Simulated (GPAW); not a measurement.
# W chain with a Na atom on top of one atom: one junction, four ways to compute it

The conductance of a W chain with a Na atom on top of one atom at zero bias, for electrons of each energy, on one geometry (GPAW), by PBE and DZP basis; PBE and SZP basis; PBE and SZ basis; RPBE and DZP basis. SZ, SZP and DZP are atomic-orbital bases of growing size. The atoms stand where they were built, without relaxation. Spin–orbit coupling is left out. Both spins are treated alike.

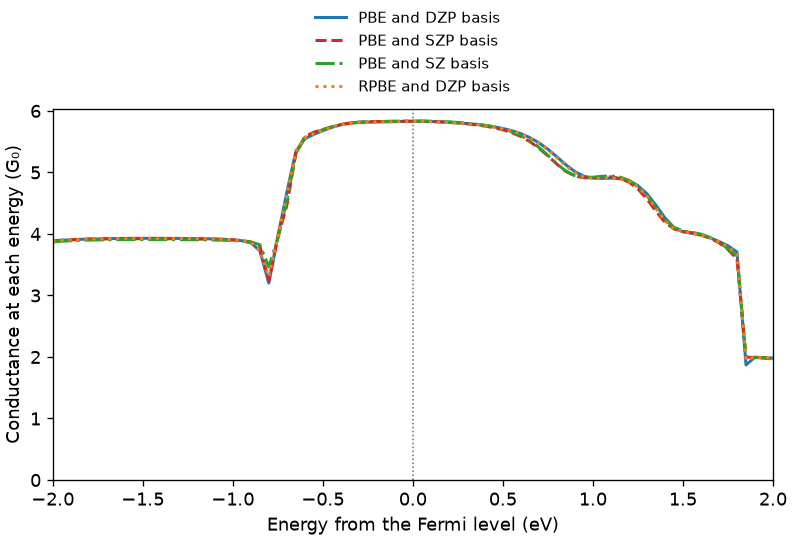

```
               run  conductance at the Fermi level (G₀ = 2e²/h)
 PBE and DZP basis                                         5.83
 PBE and SZP basis                                         5.83
  PBE and SZ basis                                         5.83
RPBE and DZP basis                                         5.82
```

At the Fermi level the conductances lie within 1 % of each other. The largest difference from the first one anywhere in the window is 0.26 G₀. Peaks and dips narrower than the step between energies can be missed or misdrawn.

Measured cost of this study's runs, whether or not they are used above (GPAW, transmission, NaW15, 16 atoms, k-mesh 1×1×3, transverse mesh 1×1), all on 1 thread of Arm Neoverse N1, shared host:

| level | basis | wall time |
| --- | --- | --- |
| PBE, LCAO | dzp | 5.2 min |
| PBE, LCAO | szp(dzp) | 3.2 min |
| PBE, LCAO | sz(dzp) | 2.6 min |
| RPBE, LCAO | dzp | 5.8 min |
